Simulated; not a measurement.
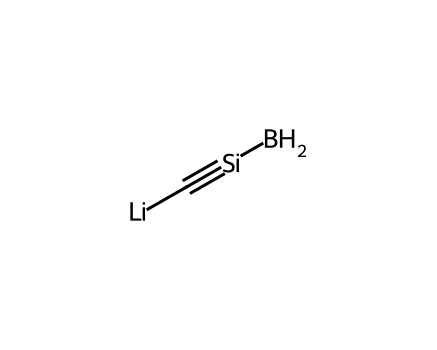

Figure made from data computed with an electronic-structure code.

### Write the SMILES.

[Li][C]#[Si]B

### Give the formula, hydrogens included.

CH2BLiSi.

Timing: the PBE0-D4/def2-TZVP relaxation behind this (6 atoms in its input) took 15 s on 2 threads of Arm Neoverse V1. The host was shared, so the time is rough. The program was a development build.
